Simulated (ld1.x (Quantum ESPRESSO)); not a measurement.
# A PAW potential for Rb, from input to tests

Aim: build the potential from the settings below, then test how well it stands in for the atom: other configurations, scattering, ghost states and the plane-wave cutoff that it needs.

The numbers are computed with ld1.x (Quantum ESPRESSO) 7.5 (LDA (PW92), scalar-relativistic, spin-unpolarised reference atom).

### Step 1. The atom and the settings

Typed settings, in words:

```
element                 : rubidium (Rb, Z = 37)
type                    : PAW
frozen core             : [Ar] 3d10
valence charge          : 9
reference configuration : 4s2 4p6 5s1 5p0
partial waves           : 4s (bound): rcut 2.10, rcutus 2.25 bohr; 5s (bound): rcut 2.10, rcutus 2.25 bohr; 4p (bound): rcut 2.35, rcutus 2.65 bohr; 5p (bound, empty): rcut 2.35, rcutus 2.65 bohr; 4d channel at -0.2 Ry: rcut 1.75, rcutus 2.10 bohr; 4d channel at 0.5 Ry: rcut 1.75, rcutus 2.10 bohr
local potential         : all-electron potential smoothed inside 1.75 bohr (lloc = -2)
core correction         : Bessel-smoothed model core, default radius (core density twice the valence density)
augmentation charge     : PSQ, inside the norm-conserving radii
```

An earlier all-electron run gives the scale for the radii.

All-electron outer shells of the reference configuration (LDA (PW92), scalar-relativistic, ld1.x):

| shell | level (eV) | outermost node (bohr) | outermost maximum (bohr) |
| --- | --- | --- | --- |
| 3d | -104.21 | – | 0.39 |
| 4s | -31.97 | 0.62 | 1.25 |
| 4p | -16.03 | 0.64 | 1.42 |
| 5s | -2.36 | 1.79 | 4.22 |
| 5p | -0.79 | 2.20 | 6.14 |
| 4d | -0.03 | 0.70 | 6.45 |

### Step 2. Generation

Contents of Rb.in:

```
 &input
   title='Rb', zed=37., rel=1, dft='PW', iswitch=3,
   config='[Kr] 4d-2 5s1 5p0',
   nld=3, rlderiv=2.90, eminld=-4.0, emaxld=5.0, deld=0.02
 /
 &inputp
   pseudotype=3, lpaw=.true., tm=.true., lloc=-2, rcloc=1.75,
   nlcc=.true., new_core_ps=.true.,
   which_augfun='PSQ', rmatch_augfun_nc=.true.,
   file_pseudopw='Rb.UPF', file_wfcaegen='ae.wfc', file_wfcncgen='nc.wfc', file_beta='beta', file_chi='chi', file_wfcusgen='us.wfc'
 /
6
4S  1  0   2.00   0.00  2.10  2.25  0.0
5S  2  0   1.00   0.00  2.10  2.25  0.0
4P  2  1   6.00   0.00  2.35  2.65  0.0
5P  3  1   0.00   0.00  2.35  2.65  0.0
4D  3  2  -2.00  -0.20  1.75  2.10  0.0
4D  3  2  -2.00   0.50  1.75  2.10  0.0
 &test
   configts(1)='4s2 4p6 5s1 5p0'
 /
```

The run is started by

```console
$ ld1.x < Rb.in > Rb.out
```

What the program wrote to Rb.out (without the banner and most projector matrices):

```text
     Program LD1 v.7.5
     --------------------------- All-electron run ----------------------------

     Rb
     scalar relativistic calculation

     atomic number is 37.00
     dft =PW   lsd =0 sic =0 latt =0  beta=0.20 tr2=1.0E-14
     Exchange-correlation= PW
                           (   1   4   0   0   0   0   0)
     mesh =1219 r(mesh) = 100.89517 a.u. xmin = -7.00 dx = 0.01250
     1 Ry =  13.60569312 eV, c = 137.03599908

     n l     nl                  e(Ry)          e(Ha)          e(eV)
     1 0     1S 1( 2.00)     -1103.2207      -551.6104    -15010.0827
     2 0     2S 1( 2.00)      -147.3996       -73.6998     -2005.4732
     2 1     2P 1( 6.00)      -130.7865       -65.3933     -1779.4412
     3 0     3S 1( 2.00)       -21.8287       -10.9144      -296.9950
     3 1     3P 1( 6.00)       -16.5016        -8.2508      -224.5155
     4 0     4S 1( 2.00)        -2.3498        -1.1749       -31.9704
     4 1     4P 1( 6.00)        -1.1784        -0.5892       -16.0328
     3 2     3D 1(10.00)        -7.6593        -3.8296      -104.2099
     5 0     5S 1( 1.00)        -0.1737        -0.0868        -2.3629
     5 1     5P 1( 0.00)        -0.0577        -0.0288        -0.7849

     final scf error:  7.6E-15 reached in  29 iterations

     Etot =   -5955.291706 Ry,   -2977.645853 Ha,  -81025.871407 eV

     Ekin =    6097.194899 Ry,    3048.597450 Ha,   82956.562707 eV
     Encl =  -14359.603921 Ry,   -7179.801961 Ha, -195372.364319 eV
     Eh   =    2501.242614 Ry,    1250.621307 Ha,   34031.139432 eV
     Exc  =    -194.125298 Ry,     -97.062649 Ha,   -2641.209227 eV

     normalization and overlap integrals

     s(1S/1S) =  1.000000  <r> =   0.0403  <r2> =    0.0022  r(max) =   0.0264
     s(2S/2S) =  1.000000  <r> =   0.1781  <r2> =    0.0374  r(max) =   0.1498
     s(2P/2P) =  1.000000  <r> =   0.1552  <r2> =    0.0295  r(max) =   0.1196
     s(3S/3S) =  1.000000  <r> =   0.5116  <r2> =    0.3008  r(max) =   0.4500
     s(3P/3P) =  1.000000  <r> =   0.5195  <r2> =    0.3156  r(max) =   0.4444
     s(4S/4S) =  1.000000  <r> =   1.4529  <r2> =    2.4118  r(max) =   1.2543
     s(4P/4P) =  1.000000  <r> =   1.7281  <r2> =    3.4777  r(max) =   1.4213
     s(3D/3D) =  1.000000  <r> =   0.5257  <r2> =    0.3388  r(max) =   0.3922
     s(5S/5S) =  1.000000  <r> =   5.1182  <r2> =   30.1227  r(max) =   4.2168
     s(5P/5P) =  1.000000  <r> =   7.3710  <r2> =   62.7581  r(max) =   6.1354

     ------------------------ End of All-electron run ------------------------

     --------------------- Generating PAW atomic setup --------------------

      Generating local potential from pseudized AE potential:
      Matching radius rcloc =   1.7500
      Enforcing V''(0)=0 (lloc=-2)

      Local pseudo, rcloc= 1.758 Estimated cut-off energy=    10.23 Ry

      Computing core charge for nlcc:

       r > 0.93 : true rho core
      Core charge pseudized with two Bessel functions
      Integrated core pseudo-charge :  13.48
      Wfc-us  4S rcutus= 2.257  Estimated cut-off energy=    10.53 Ry
      Wfc-us  5S rcutus= 2.257  Estimated cut-off energy=    21.07 Ry
      Wfc-us  4P rcutus= 2.622  Estimated cut-off energy=    12.14 Ry
      Wfc-us  5P rcutus= 2.622  Estimated cut-off energy=    22.02 Ry
      Wfc-us  4D rcutus= 2.094  Estimated cut-off energy=    24.37 Ry
      Wfc-us  4D rcutus= 2.094  Estimated cut-off energy=    25.52 Ry

     Required augmentation: PSQ   radius:    2.650000

     Q pseudized with Bessel functions
     Expected ecutrho=     129.7111 due to l1=  2   l2=  2

     Estimated PAW energy = -232.622559 Ryd

     The PAW screened D coefficients
     2.33896     0.91560     0.00000     0.00000     0.00000     0.00000
     0.91560     0.28740     0.00000     0.00000     0.00000     0.00000
     0.00000     0.00000    -0.14733     0.09245     0.00000     0.00000
     0.00000     0.00000     0.09245     0.01272     0.00000     0.00000
     0.00000     0.00000     0.00000     0.00000    -0.00835    -0.01294
     0.00000     0.00000     0.00000     0.00000    -0.01294    -0.01584

     The PAW descreened D coefficients (US)
     0.17281    -0.18839     0.00000     0.00000     0.00000     0.00000
    -0.18839    -0.18613     0.00000     0.00000     0.00000     0.00000
     0.00000     0.00000     0.81903    -0.01424     0.00000     0.00000
     0.00000     0.00000    -0.01424    -0.11252     0.00000     0.00000
     0.00000     0.00000     0.00000     0.00000     0.03210     0.03873
     0.00000     0.00000     0.00000     0.00000     0.03873     0.04952

     ------------------- End of pseudopotential generation -------------------

     [... the all-electron block is printed once more ...]


     Computing logarithmic derivative in   2.91640
     Computing logarithmic derivative in   2.91640
     Computing the partial wave expansion
     R is outside the sphere for l=    0 j= 0.00
     R is outside the sphere for l=    0 j= 0.00
     R is outside the sphere for l=    1 j= 0.00
     R is outside the sphere for l=    1 j= 0.00
     R is outside the sphere for l=    2 j= 0.00
     R is outside the sphere for l=    2 j= 0.00

     ---------------------- Testing the pseudopotential ----------------------

     Rb
     scalar relativistic calculation

     atomic number is 37.00   valence charge is  9.00
     dft = SLA  PW   NOGX NOGC   lsd =0 sic =0 latt =0  beta=0.20 tr2=1.0E-14
     mesh =1219 r(mesh) = 100.89517 xmin = -7.00 dx = 0.01250

     n l     nl             e AE (Ry)        e PS (Ry)    De AE-PS (Ry)
     1 0     4S   1( 2.00)       -2.34978       -2.34977       -0.00001
     2 1     4P   1( 6.00)       -1.17839       -1.17838       -0.00001
     2 0     5S   1( 1.00)       -0.17367       -0.17367       -0.00000
     3 1     5P   1( 0.00)       -0.05769       -0.05769       -0.00000

     eps = 2.5E-15  iter =  4

     Etot =   -5955.291706 Ry,   -2977.645853 Ha,  -81025.871407 eV
     Etotps =  -232.622556 Ry,    -116.311278 Ha,   -3164.991116 eV

     Ekin =      76.627602 Ry,      38.313801 Ha,    1042.571635 eV
     Encl =    -153.823714 Ry,     -76.911857 Ha,   -2092.878247 eV
     Ehrt =      38.698885 Ry,      19.349442 Ha,     526.525152 eV
     Ecxc =    -194.125329 Ry,     -97.062665 Ha,   -2641.209656 eV
     (Ecc =     -37.547696 Ry,     -18.773848 Ha,    -510.862426 eV)

     ---------------------- End of pseudopotential test ----------------------
```

Run time: 3.1 s. Hardware: 1 thread of Neoverse-V1, shared host. (Generation and the later configuration tests together.)

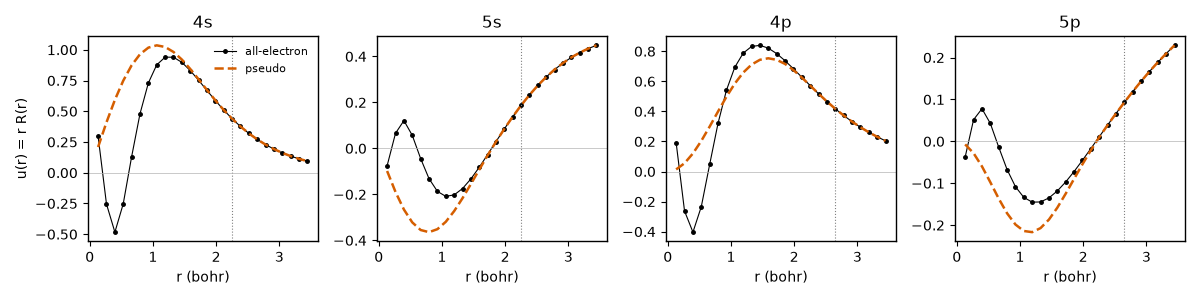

Bound waves of the atom and their pseudo partners (4s, 5s, 4p, 5p), with the matching radii dotted. The curves join 26 sampled radii, too few to resolve the innermost nodes.

(Continued in part 2 of 2.)
